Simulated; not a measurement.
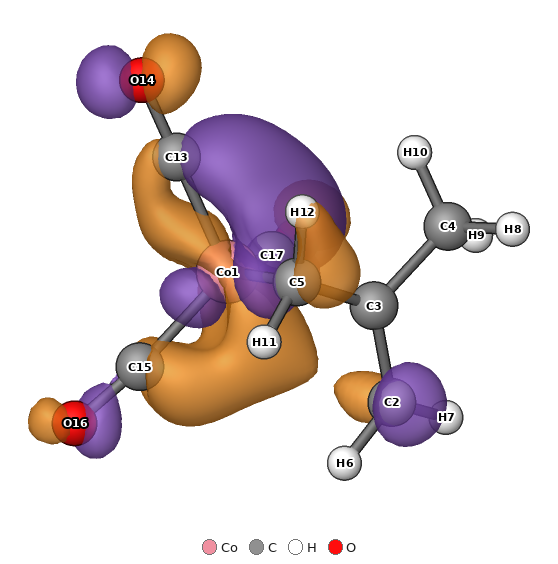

The picture shows: C$_{7}$H$_{7}$CoO$_{3}$ (charge −1, doublet). The HOMO (β) at ±0.1 Å⁻³ᐟ² (orange and purple are the two phases), seen at a tilt.

Geometry: PBE-D4/def2-SVP; ⟨S²⟩ = 0.82, above the pure value of 0.75.

Method: UKS PBE0-D4/def2-TZVP.

The calculation's input:

```
crystal:
  periodic: [false, false, false]
  atoms:
    - {symbol: Co, position_ang: [-0.036607, 0.437766, -1.134133]}
    - {symbol: C, position_ang: [-1.435227, 0.009234, 1.373944]}
    - {symbol: C, position_ang: [-0.067305, -0.102866, 1.050202]}
    - {symbol: C, position_ang: [0.622256, -1.441192, 1.265097]}
    - {symbol: C, position_ang: [0.740174, 1.036828, 0.713062]}
    - {symbol: H, position_ang: [-1.944066, 0.984433, 1.334066]}
    - {symbol: H, position_ang: [-2.055353, -0.889068, 1.518438]}
    - {symbol: H, position_ang: [0.888409, -1.577950, 2.340021]}
    - {symbol: H, position_ang: [-0.032073, -2.288243, 0.973783]}
    - {symbol: H, position_ang: [1.550108, -1.512623, 0.664985]}
    - {symbol: H, position_ang: [0.362080, 2.039342, 0.973141]}
    - {symbol: H, position_ang: [1.834845, 0.931772, 0.800287]}
    - {symbol: C, position_ang: [1.528381, 0.476392, -1.916603]}
    - {symbol: O, position_ang: [2.590378, 0.523596, -2.427868]}
    - {symbol: C, position_ang: [-1.040315, 1.815609, -1.590632]}
    - {symbol: O, position_ang: [-1.653172, 2.726062, -2.022170]}
    - {symbol: C, position_ang: [-0.718578, -1.084760, -1.725523]}
    - {symbol: O, position_ang: [-1.133925, -2.084340, -2.190117]}
basis:
  gaussian: {orbitals: def2-TZVP, initial_orbitals: start.molden}
total_charge: -1
magnetization: {spin_polarized: true, initial_magnetization: 1}
hamiltonian: {xc: pbe0, dispersion: d4}
scf: {omitted_lower_state_checks: [starts]}
output: {orbitals: {seedname: orbitals}}
```

Command:

```sh
dft run in.yaml --threads 2 --pin off --events-out ev --progress --plain --max-ram 32768MiB --backend cuda --devices 0, --max-vram 18GiB
```

Describe this orbital and give its energy.

Answer. It lies mainly on Co1 (about 50 %), C13 (about 10 %), C17 (about 10 %) and C15 (about 5 %). Its energy is −1.36 eV.

Timing: the PBE0-D4/def2-TZVP single point behind this (18 atoms in its input) took 22 s (wall time) on one NVIDIA H100 GPU, with 2 threads of AMD EPYC 7R13. The host and GPU were shared, so the time is rough. The program was a development build.
